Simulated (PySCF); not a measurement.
# Excited-state calculation, with input and output: ZnS

The run: excited-state calculation of ZnS, SMILES [S]=[Zn]. Method and program: TDDFT PBE0/aug-cc-pVDZ, vertical, gas phase, core orbitals frozen in the response (PySCF 2.14.0).

The geometry comes from this level: PBE0-D3(BJ)/def2-SVP.

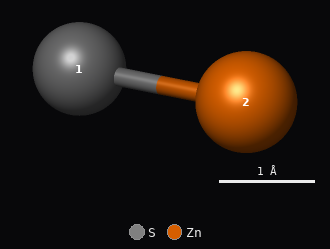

Figure 1. The structure (ball-and-stick view, seen at a tilt; atoms are numbered from 1 in the order of the input). Sticks mark near contacts.

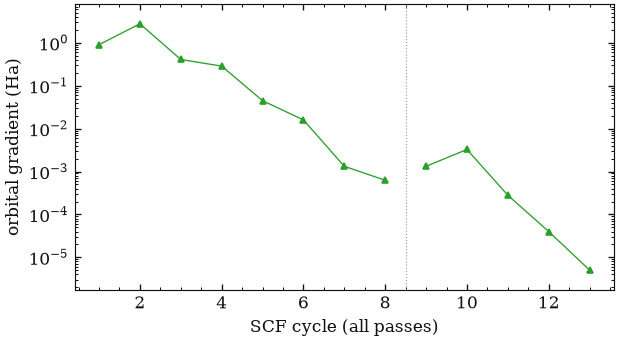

Figure 2. Convergence of the self-consistent field: orbital gradient against the SCF cycle. The dotted line marks the change from a coarse to the final integration grid. The first 8 cycles use a coarse grid, the final grid takes over at cycle 9, and the field converges after 13 cycles in all.

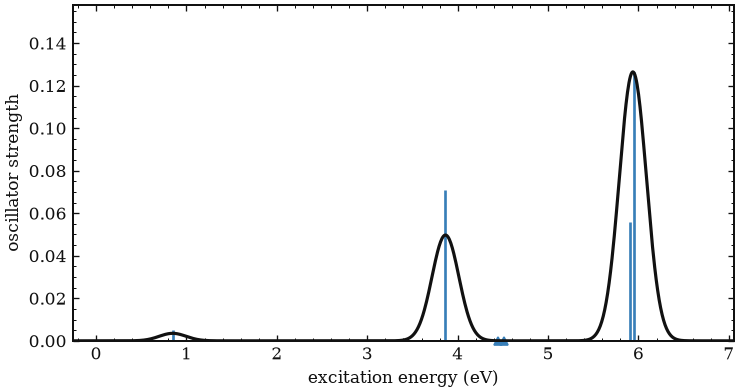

Figure 3. Computed excitations as sticks (degenerate states added up, dark ones marked on the axis), with a Gaussian envelope of 0.35 eV full width at half maximum, scaled to the tallest. Of the 10 states the lowest lies at 0.85 eV (f = 0.003); the strongest line is at 5.95 eV, or 208 nm (f = 0.126, summed over 2 states that lie within 0.004 eV).

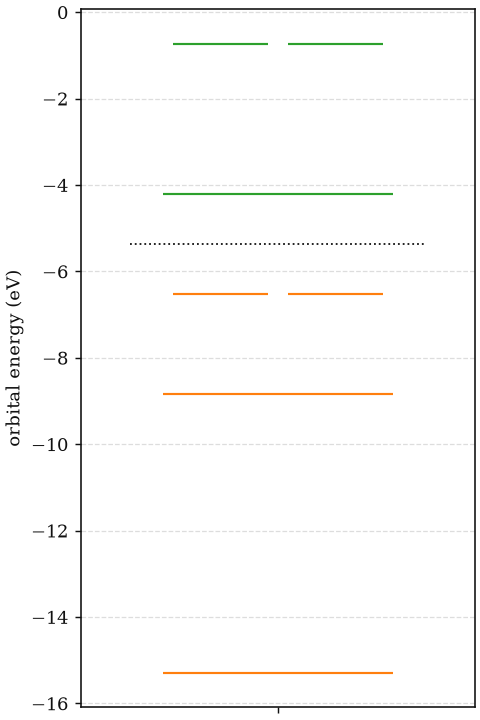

Figure 4. Orbital energies near the frontier; the dotted line parts filled from empty levels, and levels within 0.02 eV of each other stand side by side. Highest filled −6.51 eV, lowest empty −4.21 eV, 2.30 eV apart.

The input that produced these results follows, with the program's output.

Input:
```
{"job": {"kind": "uv", "xc": "PBE0", "basis": "aug-cc-pVDZ"}, "charge": 0, "multiplicity": 1}
S      1.050678    -0.086499     0.010275
Zn    -1.000968    -0.001211    -0.032505
```

The first line tells a small driver script what to run in PySCF; the rest is the geometry in Å.

Launched with:
```bash
OMP_NUM_THREADS=1 python <driver script> task.json out
```

The program's output:
```
coarse grid: 13760 points
cycle   1  E = -2177.0246986455  dE = -6.059e-02  |g| = 9.031e-01  |ddm| = 2.797e+00
cycle   2  E = -2174.7941258695  dE =  2.231e+00  |g| = 2.772e+00  |ddm| = 4.675e+00
cycle   3  E = -2177.1747330999  dE = -2.381e+00  |g| = 4.082e-01  |ddm| = 3.900e+00
cycle   4  E = -2177.1788230320  dE = -4.090e-03  |g| = 2.861e-01  |ddm| = 1.195e+00
cycle   5  E = -2177.2065203581  dE = -2.770e-02  |g| = 4.475e-02  |ddm| = 4.730e-01
cycle   6  E = -2177.2071095423  dE = -5.892e-04  |g| = 1.594e-02  |ddm| = 5.994e-02
cycle   7  E = -2177.2072172603  dE = -1.077e-04  |g| = 1.321e-03  |ddm| = 3.721e-02
cycle   8  E = -2177.2072176510  dE = -3.907e-07  |g| = 6.259e-04  |ddm| = 2.999e-03
final grid: 24784 points
cycle   9  E = -2177.2072006592  dE =  4.851e-07  |g| = 1.323e-03  |ddm| = 3.938e-03
cycle  10  E = -2177.2071975944  dE =  3.065e-06  |g| = 3.261e-03  |ddm| = 9.331e-03
cycle  11  E = -2177.2072012613  dE = -3.667e-06  |g| = 2.799e-04  |ddm| = 6.602e-03
cycle  12  E = -2177.2072012700  dE = -8.700e-09  |g| = 3.991e-05  |ddm| = 2.579e-04
cycle  13  E = -2177.2072012704  dE = -4.393e-10  |g| = 5.036e-06  |ddm| = 7.558e-05
converged SCF energy = -2177.2072012704

Static polarisability (au): isotropic 58.935, principal 48.667 48.667 79.471

Singlet excitations
state   eV       nm        f      main configurations
  1   0.8474   1463.1   0.00252   H->L 0.99
  2   0.8474   1463.1   0.00252   H-1->L 0.99
  3   3.8650    320.8   0.07110   H-2->L 0.71, H->L+2 0.13, H-1->L+1 0.13
  4   4.4481    278.7   0.00000   H->L+1 0.47, H-1->L+2 0.47
  5   4.5158    274.6   0.00000   H-1->L+1 0.48, H->L+2 0.48
  6   4.5158    274.6   0.00000   H-1->L+2 0.48, H->L+1 0.48
  7   5.9089    209.8   0.02794   H->L+3 0.87, H->L+4 0.12
  8   5.9089    209.8   0.02794   H-1->L+3 0.87, H-1->L+4 0.12
  9   5.9514    208.3   0.06323   H->L+4 0.86, H->L+3 0.12
 10   5.9514    208.3   0.06323   H-1->L+4 0.86, H-1->L+3 0.12

Triplet excitations (Tamm-Dancoff, eV): 0.3961 0.3961 2.2360 4.0281
```

Key numbers:

```csv
quantity,value
outcome,converged
total energy,−2177.207201 hartree
HOMO,−6.51 eV
LUMO,−4.21 eV
dipole moment,5.70 D
mean polarisability,58.93 a.u.
lowest singlet excitation,0.85 eV
hardware,"1 CPU thread, shared host"
wall time,4.9 s
peak memory,0.32 GiB
```

Hardware: one thread of Arm Neoverse N1. The machine was shared with other jobs.
